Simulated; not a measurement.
# Nudged elastic band of TaH₄SCl₃O₂

TaH₄SCl₃O₂, computed with RHF/def2-SVP.

One setting was made poor on purpose. It belongs to a series of runs on one base structure; here: band between the two ends. Figures and captions count atoms from 1; the log counts them from 0 in places.

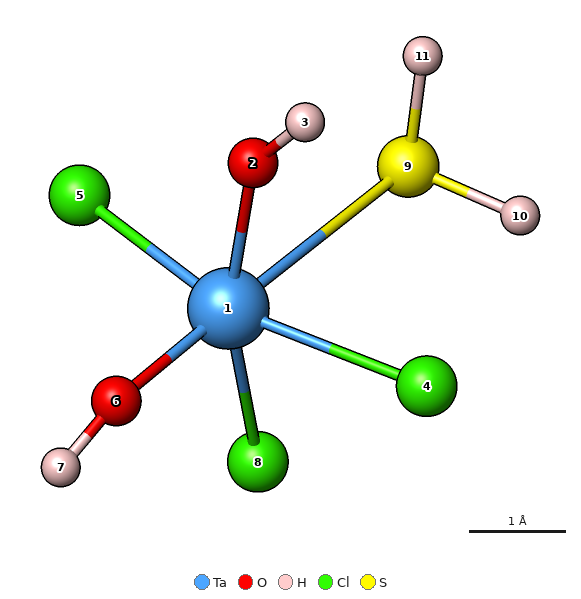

Figure 1. The starting structure (ball-and-stick view, seen at a tilt; atoms are numbered from 1 in the order of the input). Sticks mark near contacts. Bond lengths as drawn: Cl–Ta 2.37 to 2.41 Å, H–O 0.94 Å, H–S 1.34 Å, O–Ta 1.83 to 1.88 Å and S–Ta 3.01 Å.

## Key numbers

```csv
quantity,value
outcome,converged
"highest image above the start",1.216 eV
"highest image above the end",1.021 eV
hardware,"4 threads of AMD EPYC 7571, 32 GiB of memory available, shared host"
wall time,21 min (CPU time 79 min)
peak memory,0.53 GiB
```

## Notes

A deliberately poor setting: straight start. Whether the highest image is a saddle point, and of what order, was not checked.

## Input file
```yaml
crystal:
  periodic: [false, false, false]
  atoms:
    - { symbol: Ta, position_ang: [-0.025365, -0.03004, -0.042539] }
    - { symbol: O, position_ang: [1.799329, 0.405415, 0.052588] }
    - { symbol: H, position_ang: [2.593882, 0.357097, 0.558359] }
    - { symbol: Cl, position_ang: [0.289342, -1.121884, 2.081711] }
    - { symbol: Cl, position_ang: [-0.037501, 0.397744, -2.372848] }
    - { symbol: O, position_ang: [-0.793255, 1.520739, 0.545058] }
    - { symbol: H, position_ang: [-1.453576, 2.150533, 0.785868] }
    - { symbol: Cl, position_ang: [-2.024288, -1.320592, -0.261683] }
    - { symbol: S, position_ang: [1.064758, -2.639043, -1.086349] }
    - { symbol: H, position_ang: [1.141748, -3.336124, 0.049752] }
    - { symbol: H, position_ang: [2.371226, -2.368846, -1.146016] }
basis:
  gaussian: { orbitals: def2-SVP }
hamiltonian:
  xc: hf
neb:
  order_check: false
  images: 7
  f_tol: 0.05
  max_iterations: 34
  initial_path: linear
  final_atoms:
    - { symbol: Ta, position_ang: [-0.32722785, -0.6119722, -0.15594131] }
    - { symbol: O, position_ang: [1.92081386, 0.15640921, -0.1136303] }
    - { symbol: H, position_ang: [2.31205696, 0.18783991, 0.75203303] }
    - { symbol: Cl, position_ang: [0.29202844, -1.3564645, 2.02724372] }
    - { symbol: Cl, position_ang: [-0.22586195, 0.06147601, -2.42043533] }
    - { symbol: O, position_ang: [-0.54005291, 1.15201221, 0.40164736] }
    - { symbol: H, position_ang: [-0.29861991, 2.06389375, 0.43755606] }
    - { symbol: Cl, position_ang: [-2.51165379, -1.32005012, -0.0798338] }
    - { symbol: S, position_ang: [0.82565766, -2.61919631, -1.07418496] }
    - { symbol: H, position_ang: [0.99323866, -3.31930013, 0.04999152] }
    - { symbol: H, position_ang: [2.48592083, -0.37964881, -0.66054498] }
```

Launch command:
```bash
dft run input.yaml --threads 4 --pin off --max-ram 5120MiB --backend cpu --events-out ev --progress --plain --runs-dir out
```

## Output
```
Engine: dft, x86_64-unknown-linux-gnu
Functional definition: HF
  exchange = exact_x
  correlation = 0
1544 factors; integrals over basis functions are off by at most 3.0e-4 eV
mean field evaluation 1: about -53981.9730 eV, gradient 5.8e1 eV
mean field evaluation 2: about -53982.2004 eV, gradient 5.9e1 eV
mean field evaluation 4: about -53989.4541 eV, gradient 5.0e0 eV
mean field evaluation 8: about -53989.5560 eV, gradient 5.0e-1 eV
mean field -53989.55746094 eV, -1984.0796412531 hartree, gradient 2.9e-5 eV, S^2 0.000000; 0 other end points of the search recorded, 0 dependent functions left out
the calculation of the forces begins
reference -53989.55746094 eV, -1984.0796412531 hartree; 50, 50 occupied and 102, 102 virtual orbitals, 1544 factors
1546 factors; integrals over basis functions are off by at most 7.1e-4 eV
mean field evaluation 16: about -53982.1952 eV, gradient 5.6e1 eV
mean field -53989.36237829 eV, -1984.0724720981 hartree, gradient 5.5e-5 eV, S^2 0.000000; 0 other end points of the search recorded, 0 dependent functions left out
[... from here on the field's lines of each further geometry are left out, up to the last ...]
NEB iter   1: max|band force component| = 1.304e1 eV/Å  barrier→ = 4.0895 eV  barrier← = 3.8944 eV  Δτ_max = 0.2000 Å  (371 SCF iters)
NEB iter   2: max|band force component| = 3.607e0 eV/Å  barrier→ = 2.1233 eV  barrier← = 1.9282 eV  Δτ_max = 0.2000 Å  (295 SCF iters)
NEB iter   3: max|band force component| = 9.130e0 eV/Å  barrier→ = 1.3394 eV  barrier← = 1.1443 eV  Δτ_max = 0.1026 Å  (292 SCF iters)
NEB iter   4: max|band force component| = 2.027e0 eV/Å  barrier→ = 1.1757 eV  barrier← = 0.9806 eV  Δτ_max = 0.1994 Å  (281 SCF iters)
NEB iter   5: max|band force component| = 3.189e0 eV/Å  barrier→ = 1.3940 eV  barrier← = 1.1989 eV  Δτ_max = 0.1014 Å  (291 SCF iters)
NEB iter   6: max|band force component| = 7.264e-1 eV/Å  barrier→ = 1.2951 eV  barrier← = 1.1001 eV  Δτ_max = 0.2000 Å  (286 SCF iters)
NEB iter   7: max|band force component| = 9.882e-1 eV/Å  barrier→ = 1.3277 eV  barrier← = 1.1326 eV  Δτ_max = 0.1030 Å  (280 SCF iters)
NEB iter   8: max|band force component| = 6.515e-1 eV/Å  barrier→ = 1.2476 eV  barrier← = 1.0525 eV  CI = image 5  Δτ_max = 0.1989 Å  (286 SCF iters)
NEB iter   9: max|band force component| = 2.478e0 eV/Å  barrier→ = 1.2560 eV  barrier← = 1.0609 eV  CI = image 5  Δτ_max = 0.1009 Å  (285 SCF iters)
NEB iter  10: max|band force component| = 5.978e-1 eV/Å  barrier→ = 1.2528 eV  barrier← = 1.0577 eV  CI = image 5  Δτ_max = 0.2000 Å  (285 SCF iters)
NEB iter  11: max|band force component| = 2.969e-1 eV/Å  barrier→ = 1.2459 eV  barrier← = 1.0508 eV  CI = image 5  Δτ_max = 0.1966 Å  (286 SCF iters)
NEB iter  12: max|band force component| = 4.049e0 eV/Å  barrier→ = 1.3040 eV  barrier← = 1.1089 eV  CI = image 2  Δτ_max = 0.0978 Å  (285 SCF iters)
NEB iter  13: max|band force component| = 3.136e0 eV/Å  barrier→ = 1.2400 eV  barrier← = 1.0449 eV  CI = image 5  Δτ_max = 0.1952 Å  (280 SCF iters)
NEB iter  14: max|band force component| = 6.211e0 eV/Å  barrier→ = 1.2378 eV  barrier← = 1.0427 eV  CI = image 5  Δτ_max = 0.0977 Å  (290 SCF iters)
NEB iter  15: max|band force component| = 1.724e0 eV/Å  barrier→ = 1.2343 eV  barrier← = 1.0392 eV  CI = image 5  Δτ_max = 0.1876 Å  (275 SCF iters)
NEB iter  16: max|band force component| = 5.538e-1 eV/Å  barrier→ = 1.2345 eV  barrier← = 1.0394 eV  CI = image 5  Δτ_max = 0.2000 Å  (285 SCF iters)
NEB iter  17: max|band force component| = 1.910e0 eV/Å  barrier→ = 1.2321 eV  barrier← = 1.0370 eV  CI = image 5  Δτ_max = 0.1001 Å  (290 SCF iters)
NEB iter  18: max|band force component| = 4.510e-1 eV/Å  barrier→ = 1.2291 eV  barrier← = 1.0340 eV  CI = image 5  Δτ_max = 0.0729 Å  (285 SCF iters)
NEB iter  19: max|band force component| = 2.269e-1 eV/Å  barrier→ = 1.2266 eV  barrier← = 1.0315 eV  CI = image 5  Δτ_max = 0.0651 Å  (285 SCF iters)
NEB iter  20: max|band force component| = 3.170e-1 eV/Å  barrier→ = 1.2240 eV  barrier← = 1.0290 eV  CI = image 5  Δτ_max = 0.0330 Å  (292 SCF iters)
NEB iter  21: max|band force component| = 3.367e-1 eV/Å  barrier→ = 1.2213 eV  barrier← = 1.0263 eV  CI = image 5  Δτ_max = 0.0165 Å  (286 SCF iters)
NEB iter  22: max|band force component| = 1.964e-1 eV/Å  barrier→ = 1.2203 eV  barrier← = 1.0252 eV  CI = image 5  Δτ_max = 0.0165 Å  (291 SCF iters)
NEB iter  23: max|band force component| = 1.618e-1 eV/Å  barrier→ = 1.2194 eV  barrier← = 1.0243 eV  CI = image 5  Δτ_max = 0.0330 Å  (287 SCF iters)
NEB iter  24: max|band force component| = 2.721e-1 eV/Å  barrier→ = 1.2179 eV  barrier← = 1.0228 eV  CI = image 5  Δτ_max = 0.0165 Å  (286 SCF iters)
NEB iter  25: max|band force component| = 2.079e-1 eV/Å  barrier→ = 1.2174 eV  barrier← = 1.0223 eV  CI = image 5  Δτ_max = 0.0165 Å  (290 SCF iters)
NEB iter  26: max|band force component| = 1.411e-1 eV/Å  barrier→ = 1.2170 eV  barrier← = 1.0219 eV  CI = image 5  Δτ_max = 0.0165 Å  (280 SCF iters)
NEB iter  27: max|band force component| = 1.419e-1 eV/Å  barrier→ = 1.2166 eV  barrier← = 1.0215 eV  CI = image 5  Δτ_max = 0.0329 Å  (278 SCF iters)
NEB iter  28: max|band force component| = 4.009e-1 eV/Å  barrier→ = 1.2164 eV  barrier← = 1.0214 eV  CI = image 5  Δτ_max = 0.0165 Å  (265 SCF iters)
NEB iter  29: max|band force component| = 1.184e-1 eV/Å  barrier→ = 1.2163 eV  barrier← = 1.0212 eV  CI = image 5  Δτ_max = 0.0330 Å  (253 SCF iters)
NEB iter  30: max|band force component| = 1.362e-1 eV/Å  barrier→ = 1.2162 eV  barrier← = 1.0211 eV  CI = image 5  Δτ_max = 0.0165 Å  (267 SCF iters)
NEB iter  31: max|band force component| = 1.658e-1 eV/Å  barrier→ = 1.2161 eV  barrier← = 1.0210 eV  CI = image 5  Δτ_max = 0.0082 Å  (260 SCF iters)
NEB iter  32: max|band force component| = 9.572e-2 eV/Å  barrier→ = 1.2159 eV  barrier← = 1.0209 eV  CI = image 5  Δτ_max = 0.0082 Å  (254 SCF iters)
NEB iter  33: max|band force component| = 6.042e-2 eV/Å  barrier→ = 1.2158 eV  barrier← = 1.0207 eV  CI = image 5  Δτ_max = 0.0082 Å  (255 SCF iters)
the calculation of the forces begins
reference -53989.32488363 eV, -1984.0710941946 hartree; 50, 50 occupied and 102, 102 virtual orbitals, 1546 factors
1545 factors; integrals over basis functions are off by at most 1.0e-3 eV
mean field -53988.34174720 eV, -1984.0349645972 hartree, gradient 1.4e-5 eV, S^2 0.000000; 1 other end points of the search recorded, 0 dependent functions left out
the calculation of the forces begins
reference -53988.34174720 eV, -1984.0349645972 hartree; 50, 50 occupied and 102, 102 virtual orbitals, 1545 factors
NEB iter  34: max|band force component| = 4.034e-2 eV/Å  barrier→ = 1.2157 eV  barrier← = 1.0206 eV  CI = image 5  Δτ_max = 0.0000 Å  (557 SCF iters)
```

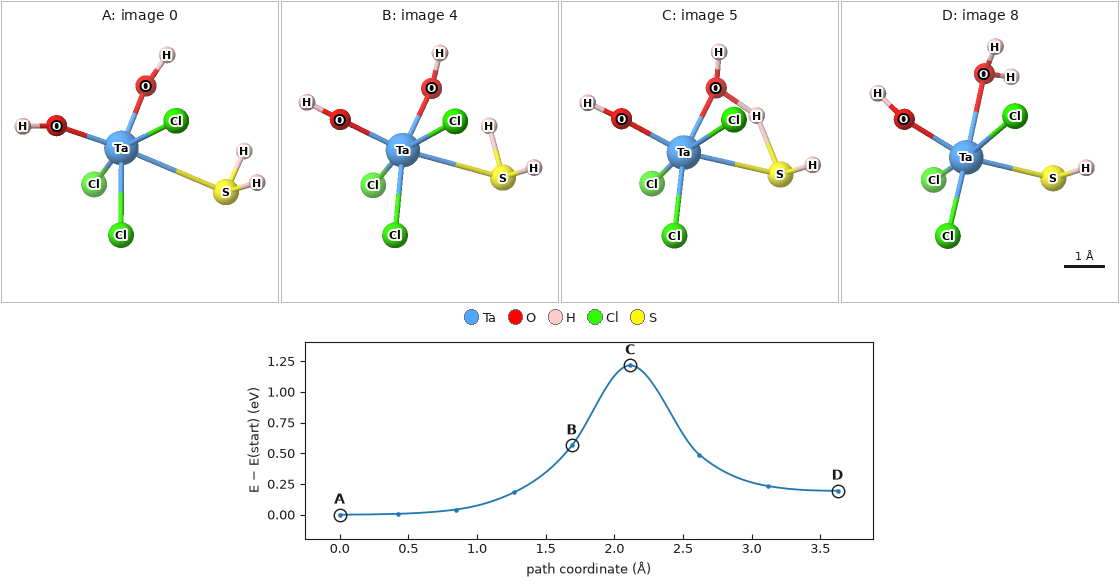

Figure 2. Images of the last band (counted from 0; ball-and-stick, seen at a tilt) above the energy along the path; the line is a cubic interpolation that uses the forces. The highest image is number 5, 1.216 eV above the start and 1.021 eV above the end (the climbing image); the end lies 0.195 eV above the start. The path is 3.63 Å long. The band converged in 34 iterations.

```
Total energy: -53988.34174720 eV, -1984.0349645972 hartree
Atom 0 at    -0.179297    -0.311788    -0.101708 Å, force    -0.000372     0.009468     0.011070 eV/Å
Atom 1 at     1.898334    -0.175155    -0.187927 Å, force    -0.002897     0.004090     0.000382 eV/Å
Atom 2 at     2.487185     0.141212     0.485411 Å, force     0.000195    -0.000506    -0.000639 eV/Å
Atom 3 at     0.178537    -1.244278     2.066870 Å, force    -0.000413    -0.000130     0.001987 eV/Å
Atom 4 at    -0.195728     0.258541    -2.390960 Å, force     0.000707    -0.002773     0.001813 eV/Å
Atom 5 at    -0.445304     1.400693     0.489813 Å, force     0.004660    -0.000831    -0.028635 eV/Å
Atom 6 at    -0.555666     2.328183     0.626382 Å, force    -0.002222    -0.004881     0.018852 eV/Å
Atom 7 at    -2.341926    -1.166788    -0.169584 Å, force    -0.001133    -0.000485    -0.000405 eV/Å
Atom 8 at     1.022601    -2.572059    -1.080065 Å, force     0.007984     0.000612    -0.001179 eV/Å
Atom 9 at     1.104186    -3.286440     0.045704 Å, force    -0.003292     0.003044     0.000459 eV/Å
Atom 10 at     1.953379    -1.357122    -0.620035 Å, force    -0.003217    -0.007608    -0.003706 eV/Å
Dipole moment:     0.524808     0.676202     0.477065 e Å
this run last wrote the band of iteration 34 to [file]
```

## The last band as extended XYZ (Å, eV, eV/Å)
```
11
Properties=species:S:1:pos:R:3:forces:R:3 image=0 energy=-53989.55746
Ta   -0.0254   -0.0300   -0.0425    0.0291   0.0130   0.0139
O     1.7993    0.4054    0.0526   -0.0249  -0.0020  -0.0039
H     2.5939    0.3571    0.5584    0.0041  -0.0018  -0.0032
Cl    0.2893   -1.1219    2.0817   -0.0027  -0.0130   0.0116
Cl   -0.0375    0.3977   -2.3728   -0.0008   0.0052  -0.0100
O    -0.7933    1.5207    0.5451   -0.0009   0.0101  -0.0097
H    -1.4536    2.1505    0.7859    0.0013  -0.0113  -0.0012
Cl   -2.0243   -1.3206   -0.2617   -0.0059  -0.0009   0.0018
S     1.0648   -2.6390   -1.0863    0.0079  -0.0044   0.0003
H     1.1417   -3.3361    0.0498   -0.0003   0.0048  -0.0021
H     2.3712   -2.3688   -1.1460   -0.0070   0.0003   0.0025
11
Properties=species:S:1:pos:R:3:forces:R:3 image=1 energy=-53989.55031
Ta   -0.0832   -0.0646   -0.0494    0.0028   0.0032   0.0088
O     1.7496    0.3558    0.0448    0.0004  -0.0052   0.0012
H     2.5179    0.2953    0.5888    0.0045  -0.0016  -0.0009
Cl    0.2294   -1.1316    2.0919    0.0054   0.0108  -0.0231
Cl   -0.0804    0.3570   -2.3818    0.0049   0.0057   0.0075
O    -0.8299    1.4960    0.5200   -0.0163   0.0158   0.0062
H    -1.1302    2.3415    0.8083   -0.0191  -0.0066   0.0000
Cl   -2.0683   -1.3719   -0.2680    0.0250   0.0059   0.0009
S     1.0624   -2.6524   -1.0806   -0.0135  -0.0036   0.0054
H     1.2149   -3.3181    0.0665   -0.0036  -0.0077   0.0034
H     2.3441   -2.2920   -1.1765    0.0097  -0.0166  -0.0092
11
Properties=species:S:1:pos:R:3:forces:R:3 image=2 energy=-53989.51570
Ta   -0.1321   -0.1099   -0.0580    0.0197   0.0324   0.0029
O     1.7125    0.3034    0.0120   -0.0355   0.0387   0.0346
H     2.4424    0.2649    0.6092    0.0123  -0.0026  -0.0007
Cl    0.2130   -1.1820    2.0733    0.0066   0.0313   0.0089
Cl   -0.1419    0.3017   -2.3898    0.0112   0.0207  -0.0028
O    -0.8304    1.4801    0.5153   -0.0125   0.0089   0.0083
H    -0.8141    2.3922    0.7565   -0.0447   0.0208   0.0149
Cl   -2.1434   -1.3689   -0.2366    0.0220  -0.0217  -0.0093
S     1.0791   -2.6398   -1.0907    0.0247   0.0071   0.0075
H     1.2365   -3.3180    0.0484   -0.0106  -0.0085   0.0070
H     2.3046   -2.1087   -1.0757    0.0067  -0.1270  -0.0713
11
Properties=species:S:1:pos:R:3:forces:R:3 image=3 energy=-53989.37630
Ta   -0.1264   -0.1694   -0.0623    0.0387   0.0987   0.0140
O     1.7504    0.1580   -0.0462   -0.0852   0.1700   0.0768
H     2.4477    0.2629    0.5812    0.0125   0.0152   0.0398
Cl    0.1936   -1.2633    2.0562    0.0170   0.0284   0.0148
Cl   -0.1774    0.2735   -2.3900    0.0239   0.0213   0.0127
O    -0.6839    1.4575    0.5409   -0.1269   0.0820   0.0024
H    -0.7321    2.3886    0.6783   -0.0537   0.0638   0.0434
Cl   -2.2206   -1.2888   -0.2141    0.0502  -0.0282  -0.0041
S     1.0880   -2.6267   -1.1068   -0.0523  -0.0618   0.0060
H     1.2151   -3.3029    0.0367   -0.0078  -0.0404   0.0050
H     2.1719   -1.8744   -0.9098    0.1836  -0.3489  -0.2108
11
Properties=species:S:1:pos:R:3:forces:R:3 image=4 energy=-53988.99367
Ta   -0.1277   -0.2358   -0.0818    0.1942   0.3243   0.0792
O     1.8071    0.0032   -0.1128   -0.2990   0.5200   0.2309
H     2.4599    0.2158    0.5357   -0.0327   0.1398   0.1073
Cl    0.1769   -1.2726    2.0603    0.0005  -0.0383   0.0043
Cl   -0.1919    0.2577   -2.3965    0.0092  -0.0142  -0.0129
O    -0.5406    1.4265    0.5205   -0.1967   0.1537   0.0536
H    -0.6356    2.3538    0.6475   -0.0690   0.1606   0.0564
Cl   -2.2850   -1.2205   -0.1947    0.1494  -0.0135  -0.0042
S     1.0921   -2.5912   -1.1015    0.1129  -0.1078  -0.0424
H     1.1698   -3.2826    0.0376    0.0488  -0.0226   0.0111
H     2.0012   -1.6393   -0.7505    0.0825  -1.1020  -0.4832
11
Properties=species:S:1:pos:R:3:forces:R:3 image=5 energy=-53988.34175
Ta   -0.1793   -0.3118   -0.1017   -0.0004   0.0095   0.0111
O     1.8983   -0.1752   -0.1879   -0.0029   0.0041   0.0004
H     2.4872    0.1412    0.4854    0.0002  -0.0005  -0.0006
Cl    0.1785   -1.2443    2.0669   -0.0004  -0.0001   0.0020
Cl   -0.1957    0.2585   -2.3910    0.0007  -0.0028   0.0018
O    -0.4453    1.4007    0.4898    0.0047  -0.0008  -0.0286
H    -0.5557    2.3282    0.6264   -0.0022  -0.0049   0.0189
Cl   -2.3419   -1.1668   -0.1696   -0.0011  -0.0005  -0.0004
S     1.0226   -2.5721   -1.0801    0.0080   0.0006  -0.0012
H     1.1042   -3.2864    0.0457   -0.0033   0.0030   0.0005
H     1.9534   -1.3571   -0.6200   -0.0032  -0.0076  -0.0037
11
Properties=species:S:1:pos:R:3:forces:R:3 image=6 energy=-53989.06778
Ta   -0.2571   -0.4258   -0.1356   -0.1541  -0.2349  -0.0636
O     1.9696   -0.1614   -0.2241    0.1344   0.0367  -0.0697
H     2.5236    0.1063    0.4975    0.0670  -0.0519   0.0593
Cl    0.2099   -1.2390    2.0588    0.0506  -0.0119  -0.0252
Cl   -0.2018    0.2264   -2.3989    0.0033  -0.0554  -0.0175
O    -0.4097    1.3309    0.4507    0.0322  -0.1699  -0.0777
H    -0.4814    2.2614    0.6030    0.1073  -0.1587  -0.0299
Cl   -2.4392   -1.1282   -0.1340   -0.1920   0.0404   0.0368
S     0.8095   -2.6063   -1.0699   -0.3939  -0.0576  -0.0029
H     1.0273   -3.2881    0.0588   -0.1284   0.0143   0.0114
H     2.1756   -1.0612   -0.5424    0.4737   0.6488   0.1791
11
Properties=species:S:1:pos:R:3:forces:R:3 image=7 energy=-53989.32488
Ta   -0.2985   -0.5181   -0.1543   -0.0151  -0.0475  -0.0038
O     1.9889   -0.0502   -0.2013    0.0064   0.0439   0.0053
H     2.4556    0.1944    0.5882   -0.0270   0.0341   0.0441
Cl    0.2476   -1.3010    2.0364    0.0133  -0.0270  -0.0148
Cl   -0.2280    0.1337   -2.4210   -0.0055  -0.0354  -0.0133
O    -0.3964    1.2464    0.4194    0.0058  -0.0346  -0.0128
H    -0.3279    2.1776    0.5521    0.0657  -0.0345  -0.0165
Cl   -2.5213   -1.0989   -0.0755   -0.0357   0.0160   0.0209
S     0.6988   -2.6347   -1.0695   -0.0508  -0.0109  -0.0059
H     0.8994   -3.3118    0.0637   -0.0560  -0.0114   0.0030
H     2.4081   -0.8222   -0.5745    0.0989   0.1074  -0.0062
11
Properties=species:S:1:pos:R:3:forces:R:3 image=8 energy=-53989.36238
Ta   -0.3309   -0.5655   -0.1459   -0.0028   0.0028  -0.0079
O     1.9598    0.0658   -0.1368    0.0010  -0.0056   0.0069
H     2.3632    0.0791    0.7238    0.0002   0.0008  -0.0091
Cl    0.2699   -1.3318    2.0348    0.0017  -0.0001   0.0096
Cl   -0.2177    0.0858   -2.4163   -0.0022  -0.0037  -0.0004
O    -0.4297    1.2117    0.4014    0.0061   0.0144   0.0013
H    -0.1332    2.1076    0.4277   -0.0053  -0.0123   0.0012
Cl   -2.5529   -1.1396   -0.0380   -0.0055  -0.0006  -0.0015
S     0.6870   -2.6447   -1.0636    0.0035   0.0105  -0.0057
H     0.8262   -3.3463    0.0635   -0.0002  -0.0073   0.0042
H     2.4846   -0.5070   -0.6866    0.0034   0.0010   0.0015
```
